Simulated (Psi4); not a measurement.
Single-point calculation of SnH$_{2}$O$_{2}$

The run: single-point calculation of SnH$_{2}$O$_{2}$, SMILES [OH][Sn][OH]. Method and program: MP2/def2-TZVPPD, RHF, core potentials def2 (Psi4 1.11).

The geometry comes from this level: PBE0-D4/def2-TZVP.

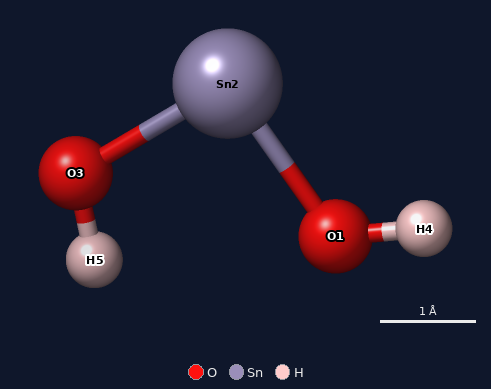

The input geometry (ball-and-stick view, seen at a tilt; atoms are numbered from 1 in the order of the input). Sticks mark near contacts. Bond lengths as drawn: H–O 0.96 Å and O–Sn 1.97 to 1.99 Å.

### Results in brief

- outcome: converged
- total energy: −365.175599 hartree
- SCF energy: −364.368146 hartree
- MP2 energy: −365.175599 hartree
- correlation energy: −0.807453 hartree
- basis functions: 170
- HOMO of the SCF reference: −10.03 eV
- LUMO of the SCF reference: 0.49 eV
- hardware: 1 thread of Intel Xeon @ 2.50GHz (Skylake/Cascade Lake), 64 GiB of memory available, shared host
- wall time: 8.1 s
- peak memory: 0.31 GiB

### Input (calc.py)
```python
import psi4

psi4.set_memory('1600 MB')
psi4.set_num_threads(1)
psi4.core.set_output_file('psi4.out', False)

mol = psi4.geometry("""
0 1
O     -0.984300     0.177800    -0.613800
Sn    -0.153700    -0.943900     0.800900
O      1.561800     0.002900     0.636100
H     -1.901200    -0.005600    -0.831400
H      1.527200     0.695100    -0.033300
symmetry c1
""")

psi4.set_options({
    'basis': 'def2-TZVPPD',
    'puream': True,
    'scf_type': 'df',
    'num_frozen_docc': 6,
})

result = psi4.energy('mp2', molecule=mol)
print(f'mp2 energy: {result:.10f} Eh')
```

Launched with:
```bash
python calc.py
```

### Log
```
=> Loading Basis Set <=

    Name: DEF2-TZVPPD
    Role: ORBITAL
    Keyword: BASIS

    !!!  WARNING: ECP capability is in beta. Please check occupations closely.  !!!

         ---------------------------------------------------------
                                   SCF
                              RHF Reference
                        1 Threads,   1525 MiB Core
         ---------------------------------------------------------

  ==> Geometry <==

    Molecular point group: c1
    Full point group: C1

    Geometry (in Angstrom), charge = 0, multiplicity = 1:

       Center              X                  Y                   Z               Mass
    ------------   -----------------  -----------------  -----------------  -----------------
         O           -0.922127457982     0.889853557186    -1.234398614681    15.994914619570
         SN          -0.091527457982    -0.231846442814     0.180301385319   119.902201630000
         O            1.623972542018     0.714953557186     0.015501385319    15.994914619570
         H           -1.839027457982     0.706453557186    -1.451998614681     1.007825032230
         H            1.589372542018     1.407153557186    -0.653898614681     1.007825032230

  Running in c1 symmetry.

  Rotational constants: A =      0.32310  B =      0.23682  C =      0.13666 [cm^-1]
  Rotational constants: A =   9686.42745  B =   7099.68263  C =   4096.87298 [MHz]
  Nuclear repulsion =  127.037901285481269

  Charge       = 0
  Multiplicity = 1
  Electrons    = 40
  Nalpha       = 20
  Nbeta        = 20

  ==> Algorithm <==

  SCF Algorithm Type is DF.
  DIIS enabled.
  MOM disabled.
  Fractional occupation disabled.
  Guess Type is SAD.
  Energy threshold   = 1.00e-08
  Density threshold  = 1.00e-08
  Integral threshold = 1.00e-12

  ==> Primary Basis <==

  Basis Set: DEF2-TZVPPD
    Blend: DEF2-TZVPPD
    Number of shells: 60
    Number of basis functions: 170
    Number of Cartesian functions: 194
    Spherical Harmonics?: true
    Max angular momentum: 3

  Core potential: DEF2-TZVPPD
    Number of shells: 4
    Number of ECP primitives: 18
    Number of ECP core electrons: 28
    Max angular momentum: 3

   => Loading Basis Set <=

    Name: (DEF2-TZVPPD AUX)
    Role: JKFIT
    Keyword: DF_BASIS_SCF

  ==> Integral Setup <==

  DFHelper Memory: AOs need 0.095 GiB; user supplied 1.118 GiB.
  SCF_SUBTYPE=INCORE selected. In-core MEM_DF algorithm will be used.
  Using in-core AOs.

  ==> MemDFJK: Density-Fitted J/K Matrices <==

    J tasked:                   Yes
    K tasked:                   Yes
    wK tasked:                   No
    Memory [MiB]:              1144
    Algorithm:                 Core
    Schwarz Cutoff:           1E-12
    Mask sparsity (%):       1.5433
    Fitting Condition:        1E-10

   => Auxiliary Basis Set <=

  Basis Set: (DEF2-TZVPPD AUX)
    Blend: DEF2-UNIVERSAL-JKFIT
    Number of shells: 108
    Number of basis functions: 408
    Number of Cartesian functions: 535
    Spherical Harmonics?: true
    Max angular momentum: 5

  Minimum eigenvalue in the overlap matrix is 2.2655911348E-04.
  Reciprocal condition number of the overlap matrix is 2.8664390034E-05.
    Using symmetric orthogonalization.

  ==> Pre-Iterations <==

  SCF Guess: Superposition of Atomic Densities via on-the-fly atomic UHF (no occupation information).

   -------------------------
    Irrep   Nso     Nmo
   -------------------------
     A        170     170
   -------------------------
    Total     170     170
   -------------------------

  ==> Iterations <==

                           Total Energy        Delta E     RMS |[F,P]|

   @DF-RHF iter SAD:  -362.12242170509700   -3.62122e+02   0.00000e+00
   @DF-RHF iter   1:  -364.06674929582573   -1.94433e+00   5.13050e-03 ADIIS/DIIS
   @DF-RHF iter   2:  -364.21210202725297   -1.45353e-01   4.00003e-03 ADIIS/DIIS
   @DF-RHF iter   3:  -364.36596818101231   -1.53866e-01   3.66678e-04 ADIIS/DIIS
   @DF-RHF iter   4:  -364.36778666410805   -1.81848e-03   1.21050e-04 ADIIS/DIIS
   @DF-RHF iter   5:  -364.36811364685775   -3.26983e-04   2.68316e-05 DIIS
   @DF-RHF iter   6:  -364.36814238595491   -2.87391e-05   9.64343e-06 DIIS
   @DF-RHF iter   7:  -364.36814519500047   -2.80905e-06   4.58154e-06 DIIS
   @DF-RHF iter   8:  -364.36814574299729   -5.47997e-07   1.38830e-06 DIIS
   @DF-RHF iter   9:  -364.36814582410409   -8.11068e-08   4.10597e-07 DIIS
   @DF-RHF iter  10:  -364.36814583207865   -7.97456e-09   1.39367e-07 DIIS
   @DF-RHF iter  11:  -364.36814583308325   -1.00459e-09   3.13277e-08 DIIS
   @DF-RHF iter  12:  -364.36814583312622   -4.29736e-11   6.72248e-09 DIIS
  Energy and wave function converged.

  ==> Post-Iterations <==

    Orbital Energies [Eh]
    ---------------------

    Doubly Occupied:

       1A    -20.536625     2A    -20.530194     3A     -5.872100
       4A     -4.065802     5A     -4.058678     6A     -4.055077
       7A     -1.361104     8A     -1.350773     9A     -1.330816
      10A     -1.326357    11A     -1.319195    12A     -1.277510
      13A     -1.241412    14A     -0.680139    15A     -0.638802
      16A     -0.545227    17A     -0.493416    18A     -0.492899
      19A     -0.467514    20A     -0.368617

    Virtual:

      21A      0.018008    22A      0.050502    23A      0.059972
      24A      0.080269    25A      0.110873    26A      0.114783
      27A      0.124519    28A      0.129356    29A      0.137603
      30A      0.150831    31A      0.161727    32A      0.166434
      33A      0.177753    34A      0.189017    35A      0.196434
      36A      0.232279    37A      0.233703    38A      0.258139
      39A      0.289839    40A      0.292586    41A      0.307991
      42A      0.333432    43A      0.355418    44A      0.359707
      45A      0.375813    46A      0.389779    47A      0.405887
      48A      0.415173    49A      0.419357    50A      0.436450
      51A      0.475325    52A      0.485169    53A      0.496671
      54A      0.513806    55A      0.569115    56A      0.582672
      57A      0.615343    58A      0.622652    59A      0.654739
      60A      0.655906    61A      0.691488    62A      0.718522
      63A      0.731702    64A      0.767916    65A      0.854629
      66A      0.889750    67A      0.893118    68A      0.908669
      69A      0.918073    70A      0.958448    71A      0.996723
      72A      1.008769    73A      1.045068    74A      1.051689
      75A      1.093180    76A      1.134475    77A      1.157280
      78A      1.167298    79A      1.182883    80A      1.201745
      81A      1.226509    82A      1.245959    83A      1.251661
      84A      1.283866    85A      1.312571    86A      1.386829
      87A      1.414038    88A      1.415287    89A      1.417820
      90A      1.421924    91A      1.503786    92A      1.527078
      93A      1.577103    94A      1.615564    95A      1.661614
      96A      2.084296    97A      2.116508    98A      2.148718
      99A      2.184687   100A      2.189121   101A      2.297590
     102A      2.370024   103A      2.454081   104A      2.521378
     105A      2.631941   106A      2.639253   107A      2.670227
     108A      2.686342   109A      2.697751   110A      2.738139
     111A      2.809661   112A      2.845912   113A      3.023557
     114A      3.185799   115A      3.194249   116A      3.204653
     117A      3.403999   118A      3.453071   119A      3.558174
     120A      3.600428   121A      3.610393   122A      3.655047
     123A      3.720208   124A      3.783725   125A      3.808034
     126A      3.862332   127A      4.077336   128A      4.170003
     129A      4.187694   130A      4.299017   131A      4.324479
     132A      4.346771   133A      4.371545   134A      4.449990
     135A      4.523645   136A      4.688194   137A      4.707433
     138A      5.429283   139A      5.460548   140A      5.660505
     141A      5.689292   142A      5.706465   143A      5.739630
     144A      5.880415   145A      5.909069   146A      5.947496
     147A      5.964968   148A      6.985591   149A      6.987314
     150A      6.995683   151A      7.005456   152A      7.019452
     153A      7.031019   154A      7.094351   155A      7.149477
     156A      7.153016   157A      7.159111   158A      7.314568
     159A      7.375115   160A      7.701065   161A      7.737651
     162A      8.027276   163A      8.124883   164A     37.076566
     165A     37.399457   166A     37.669325   167A     37.773638
     168A     45.304196   169A     45.413893   170A    114.154034

    Final Occupation by Irrep:
              A
    DOCC [    20 ]
    NA   [    20 ]
    NB   [    20 ]

  @DF-RHF Final Energy:  -364.36814583312622

   => Energetics <=

    Nuclear Repulsion Energy =            127.0379012854812686
    One-Electron Energy =                -838.7875811484161659
    Two-Electron Energy =                 347.3815340298087335
    Total Energy =                       -364.3681458331262206

Computation Completed

Properties will be evaluated at   0.000000,   0.000000,   0.000000 [a0]

Properties computed using the SCF density matrix

 Multipole Moments:

 ------------------------------------------------------------------------------------
     Multipole            Electronic (a.u.)      Nuclear  (a.u.)        Total (a.u.)
 ------------------------------------------------------------------------------------

 L = 1.  Multiply by 2.5417464519 to convert [e a0] to [Debye]
 Dipole X            :         -7.2508997            6.3334203           -0.9174794
 Dipole Y            :        -19.1781059           18.6165279           -0.5615780
 Dipole Z            :         15.0508679          -14.9107793            0.1400886
 Magnitude           :                                                    1.0847872

 ------------------------------------------------------------------------------------

	total time  =          6 seconds =       0.10 minutes

  //>>>>>>>>>>>>>>>>>>>>>>>>>>>>>>>>>>>//
  //               DFMP2               //
  //<<<<<<<<<<<<<<<<<<<<<<<<<<<<<<<<<<<//

   => Loading Basis Set <=

    Name: (DEF2-TZVPPD AUX)
    Role: RIFIT
    Keyword: DF_BASIS_MP2

	 --------------------------------------------------------
	                          DF-MP2
	      2nd-Order Density-Fitted Moller-Plesset Theory
	              RMP2 Wavefunction,   1 Threads

	 --------------------------------------------------------

   => Auxiliary Basis Set <=

  Basis Set: (DEF2-TZVPPD AUX)
    Blend: DEF2-TZVPPD-RI
    Number of shells: 120
    Number of basis functions: 462
    Number of Cartesian functions: 604
    Spherical Harmonics?: true
    Max angular momentum: 5

	 --------------------------------------------------------
	                 NBF =   170, NAUX =   462
	 --------------------------------------------------------
	   CLASS    FOCC     OCC    AOCC    AVIR     VIR    FVIR
	   PAIRS       6      20      14     150     150       0
	 --------------------------------------------------------

	-----------------------------------------------------------
	 ==================> DF-MP2 Energies <====================
	-----------------------------------------------------------
	 Reference Energy          =    -364.3681458331262206 [Eh]
	 Singles Energy            =      -0.0000000000000000 [Eh]
	 Same-Spin Energy          =      -0.2355457493800630 [Eh]
	 Opposite-Spin Energy      =      -0.5719070812629719 [Eh]
	 Correlation Energy        =      -0.8074528306430349 [Eh]
	 Total Energy              =    -365.1755986637692786 [Eh]
	-----------------------------------------------------------
	 ================> DF-SCS-MP2 Energies <==================
	-----------------------------------------------------------
	 SCS Same-Spin Scale       =       0.3333333333333333 [-]
	 SCS Opposite-Spin Scale   =       1.2000000000000000 [-]
	 SCS Same-Spin Energy      =      -0.0785152497933543 [Eh]
	 SCS Opposite-Spin Energy  =      -0.6862884975155662 [Eh]
	 SCS Correlation Energy    =      -0.7648037473089205 [Eh]
	 SCS Total Energy          =    -365.1329495804351382 [Eh]
	-----------------------------------------------------------

	total time  =          1 seconds =       0.02 minutes
```

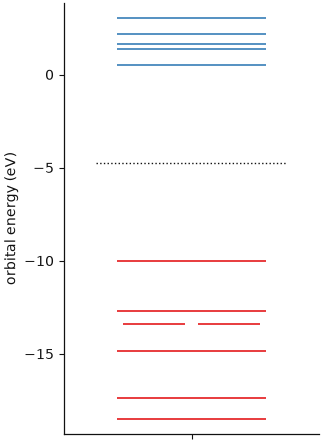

Orbital energies near the frontier (SCF reference); the dotted line parts filled from empty levels, and levels within 0.02 eV of each other stand side by side. Highest filled −10.03 eV, lowest empty 0.49 eV, 10.52 eV apart.
